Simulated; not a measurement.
# CH5BFN: molecular dynamics, part 2 of 2

Purpose: to follow the molecule's vibrations and see whether its bonds hold. The start is relaxed first. Runs: 150 steps of 1 fs at constant energy, with velocities drawn for 2000 K; 150 steps of 0.25 fs under a Nosé-Hoover thermostat at 3000 K. SMILES of the start: CB(N)F.

RHF/def2-SVP. Earlier steps stand in the parts before.

### Step 8. More of the same log: dynamics from the start

Output, continued, shortened:

```text
md step    75: t =    18.75 fs  T =  1255.2 K  F+E_penalty+E_count = -5966.16203407 eV  E_kin = 1.135774 eV  conserved = -5965.04624607 eV  (23 SCF iters)
[...]
md step    94: t =    23.50 fs  T =  1492.7 K  F+E_penalty+E_count = -5966.36802111 eV  E_kin = 1.350645 eV  conserved = -5965.04757300 eV  (24 SCF iters)
[...]
md step   113: t =    28.25 fs  T =  1155.5 K  F+E_penalty+E_count = -5966.04774725 eV  E_kin = 1.045493 eV  conserved = -5965.04577707 eV  (24 SCF iters)
[...]
md step   132: t =    33.00 fs  T =  1418.7 K  F+E_penalty+E_count = -5966.26188059 eV  E_kin = 1.283691 eV  conserved = -5965.04571707 eV  (23 SCF iters)
[...]
md step   149: t =    37.25 fs  T =  1588.0 K  F+E_penalty+E_count = -5966.39540549 eV  E_kin = 1.436858 eV  conserved = -5965.04579939 eV  (23 SCF iters)
[...]
md step   150: t =    37.50 fs  T =  1626.4 K  F+E_penalty+E_count = -5966.42864545 eV  E_kin = 1.471589 eV  conserved = -5965.04577160 eV  (27 SCF iters)
Total energy: -5966.42864545 eV, -219.2622085296 hartree
Atom 0 at    -0.004861    -0.153123     0.140959 Å, force     0.922948    -0.399236    -5.259850 eV/Å
Atom 1 at     0.030696     0.109089     1.406657 Å, force    -6.152064     0.477569     5.279048 eV/Å
Atom 2 at    -0.799831     0.233854     2.038390 Å, force     2.051904    -0.381331    -1.141891 eV/Å
Atom 3 at     0.893359     0.262762     1.725466 Å, force     3.450750     0.934170     2.332938 eV/Å
Atom 4 at     1.361101    -0.007167    -0.612344 Å, force     2.153040     1.607225    -4.880296 eV/Å
Atom 5 at     1.360899    -0.738127    -1.522320 Å, force     0.734058     0.640370     2.078050 eV/Å
Atom 6 at     1.349831     0.951693    -1.313288 Å, force    -0.700849    -1.446894     1.657346 eV/Å
Atom 7 at     2.407232     0.206665    -0.152225 Å, force    -2.054692    -1.349971    -0.295064 eV/Å
Atom 8 at    -1.079907    -0.433668    -0.589973 Å, force    -0.405095    -0.081904     0.229719 eV/Å
Dipole moment:     0.178697     0.167594     0.474297 e Å
```

Run time: 2.1 min. Hardware: 1 thread of Arm Neoverse V2, shared host; peak memory 0.14 GiB.

### Step 9. The trajectory

The trajectory, every 8 steps (energies from step 0):

```csv
time (fs),T (K),potential energy change (meV/atom),conserved energy change (meV/atom)
0.0,3000,0.0,0.00
2.0,2264,74.2,0.21
4.0,1388,162.4,0.30
6.0,1284,172.9,0.23
8.0,1295,171.8,0.14
10.0,1095,192.2,0.24
12.0,1363,165.4,0.19
14.0,1677,134.2,0.15
16.0,1622,140.3,0.18
18.0,1344,168.7,0.22
20.0,1064,197.3,0.19
22.0,1020,202.2,0.30
24.0,1542,150.2,0.03
26.0,993,206.3,0.28
28.0,1055,200.5,0.28
30.0,1842,122.2,0.10
32.0,1773,130.4,0.12
34.0,1202,189.0,0.33
36.0,1446,165.3,0.17
37.5,1626,148.2,0.25
```

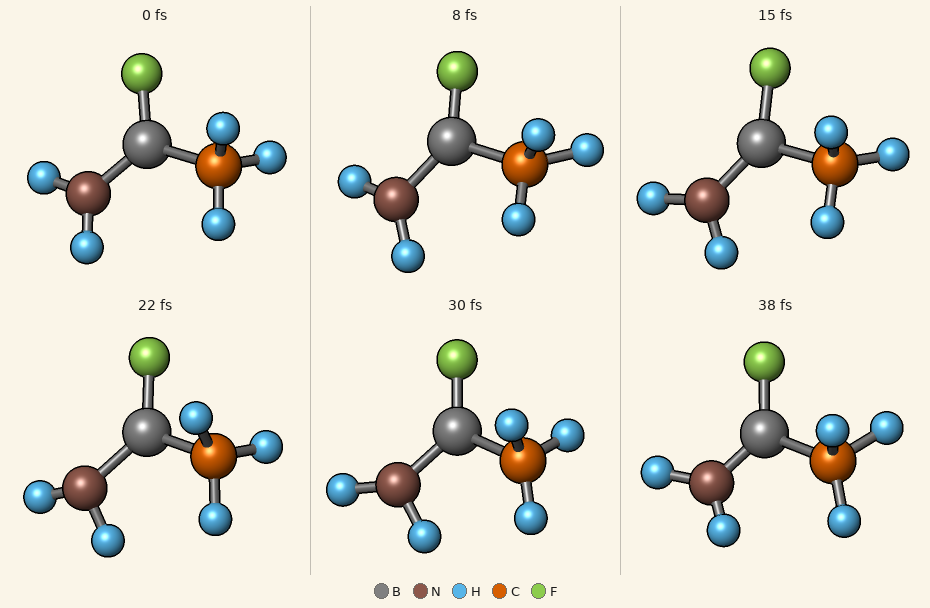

Six frames of the run, seen from a chosen angle. Sticks join atoms within a bonding distance in each frame.

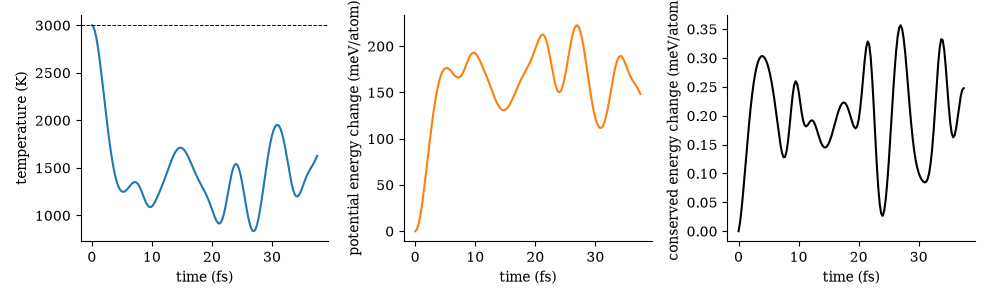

Time series of the run, each on its own scale. The dashed line is the set temperature.

### Step 10. Positions and forces

Extended XYZ, with forces in eV/Å:

```xyz
9
time_fs=4.8 T=1266 dE=1.5717
B    -0.020   -0.092    0.111    2.517   -0.052    1.187
N     0.053    0.121    1.528   -5.202   -0.862   -0.969
H    -0.939    0.004    2.015    4.100    0.574   -0.832
H     0.920    0.224    2.014   -0.503   -0.010    0.356
C     1.303   -0.038   -0.693    3.701    1.829   -5.793
H     1.654   -0.866   -1.511   -1.068    1.161    3.029
H     1.385    0.792   -1.609   -1.354   -1.480    2.540
H     2.166    0.370   -0.145   -0.004   -1.000    0.197
F    -1.048   -0.416   -0.610   -2.188   -0.160    0.285
9
time_fs=9.5 T=1091 dE=1.7328
B    -0.054   -0.083    0.146    2.964   -0.727   -1.010
N     0.062    0.150    1.561    5.405    0.172   -5.429
H    -0.704    0.056    2.027   -5.367   -0.563    4.593
H     0.998    0.149    2.017   -2.094    0.034   -0.715
C     1.278   -0.059   -0.713    1.576    2.155    1.197
H     1.631   -0.712   -1.474    0.161   -2.486    0.447
H     1.378    0.696   -1.448   -1.504    2.283   -0.864
H     2.076    0.365   -0.097    0.714   -1.112    0.249
F    -1.041   -0.432   -0.669   -1.854    0.245    1.533
9
time_fs=14.0 T=1677 dE=1.2080
B    -0.034   -0.087    0.163    0.824   -1.487   -2.917
N     0.096    0.175    1.541   -6.807   -0.516    1.247
H    -0.713    0.086    2.292    2.632    0.380   -2.896
H     0.937    0.078    1.978    2.608   -0.070    0.914
C     1.283   -0.044   -0.719    0.445    1.684    2.152
H     1.617   -0.785   -1.386    0.054   -1.787   -0.420
H     1.227    0.802   -1.354   -0.523    1.318   -0.852
H     2.057    0.257   -0.030    1.061   -0.310    0.021
F    -1.053   -0.446   -0.710   -0.293    0.789    2.751
9
time_fs=18.8 T=1255 dE=1.6004
B     0.001   -0.119    0.129   -1.679   -0.713   -0.773
N     0.064    0.194    1.533    1.218   -1.314    1.682
H    -0.556    0.144    2.352   -0.207    0.040   -1.816
H     1.012    0.010    1.969   -1.841    0.749   -1.469
C     1.298   -0.003   -0.691    1.477   -0.139   -1.915
H     1.600   -1.009   -1.323   -1.232    3.154    1.152
H     1.031    1.031   -1.338    1.512   -3.184    1.409
H     2.132    0.110    0.034   -0.137    0.637   -0.974
F    -1.069   -0.451   -0.724    0.888    0.770    2.704
9
time_fs=23.5 T=1493 dE=1.3944
B     0.007   -0.164    0.082   -1.432    0.872    2.193
N     0.047    0.193    1.528    1.345   -1.226   -4.098
H    -0.474    0.209    2.329   -2.646   -0.128    1.359
H     0.965    0.010    1.844    0.933    0.330    0.102
C     1.336    0.037   -0.689   -0.189   -1.615    1.336
H     1.470   -0.950   -1.168   -0.098    1.097   -1.411
H     0.981    0.969   -1.202    1.653   -0.932   -0.532
H     2.202    0.031    0.006   -0.451    1.246   -0.675
F    -1.076   -0.448   -0.707    0.885    0.357    1.726
9
time_fs=28.0 T=1055 dE=1.8047
B    -0.011   -0.192    0.073    0.547    1.890    2.586
N     0.046    0.176    1.476   -3.058   -0.675    2.158
H    -0.615    0.249    2.391    2.214   -0.600   -4.121
H     0.993    0.047    1.728    0.477    0.417    0.873
C     1.371    0.048   -0.662   -1.831   -2.584    3.579
H     1.331   -0.824   -1.165    0.799   -2.742   -3.294
H     1.070    0.864   -1.143   -0.172    3.791   -3.026
H     2.241    0.068   -0.078    1.181    0.641    0.819
F    -1.074   -0.442   -0.673   -0.158   -0.138    0.426
9
time_fs=32.8 T=1509 dE=1.4177
B    -0.021   -0.186    0.110    1.416    1.500    0.052
N     0.013    0.148    1.443    5.706   -0.893   -1.904
H    -0.608    0.239    2.123   -3.221    0.238    3.473
H     1.047    0.126    1.690   -3.003    0.494    0.450
C     1.376    0.023   -0.596   -1.228   -0.136   -5.271
H     1.274   -0.863   -1.417    1.456    2.032    1.800
H     1.188    0.997   -1.296    0.561   -2.284    1.732
H     2.368    0.169   -0.110   -0.989   -0.637   -0.239
F    -1.073   -0.436   -0.632   -0.697   -0.314   -0.093
9
time_fs=37.5 T=1626 dE=1.3338
B    -0.005   -0.153    0.141    0.923   -0.399   -5.260
N     0.031    0.109    1.407   -6.152    0.478    5.279
H    -0.800    0.234    2.038    2.052   -0.381   -1.142
H     0.893    0.263    1.726    3.451    0.934    2.333
C     1.361   -0.007   -0.612    2.153    1.607   -4.880
H     1.361   -0.738   -1.522    0.734    0.640    2.078
H     1.350    0.952   -1.313   -0.701   -1.447    1.657
H     2.407    0.207   -0.152   -2.055   -1.350   -0.295
F    -1.080   -0.434   -0.590   -0.405   -0.082    0.230
```

Reading of run 2. Against a set 3000 K the second half averages 1336 K with a spread of 308 K; 173 meV/atom has gone into potential energy, and a thermostat that acts over some 100 fs has not made it up in 38 fs. The conserved energy strays from its start by at most 0.36 meV/atom, 0.2 % of the mean kinetic energy, which is good for a step of 0.25 fs. The bonding pattern survives the run.

### Step 11. Outcome

The summary covers parts 1 to 2.

```
                                     quantity                                     value
                      relaxation of the start                   9 moves, 0.718 eV lower
                                run 1: length                         150 steps of 1 fs
      run 1: temperature, first and last step                            2000 and 578 K
              run 1: temperature, second half            mean 980 K, from 403 to 1535 K
         run 1: potential energy, second half  +107 meV/atom from this run's first step
    run 1: largest change of the total energy                             9.18 meV/atom
                run 1: bonds formed or broken                                         0
                                run 2: length                      150 steps of 0.25 fs
      run 2: temperature, first and last step                           3000 and 1626 K
              run 2: temperature, second half           mean 1336 K, from 834 to 1952 K
         run 2: potential energy, second half  +173 meV/atom from this run's first step
run 2: largest change of the conserved energy                             0.36 meV/atom
                run 2: bonds formed or broken                                         0
```

What this shows: Mean temperatures of the second halves: 980 K, 1336 K. No bond formed or broke in any run. Averages from a run of 38 fs with 9 atoms are rough. The nuclei move classically, without zero-point motion, which matters most for hydrogen.
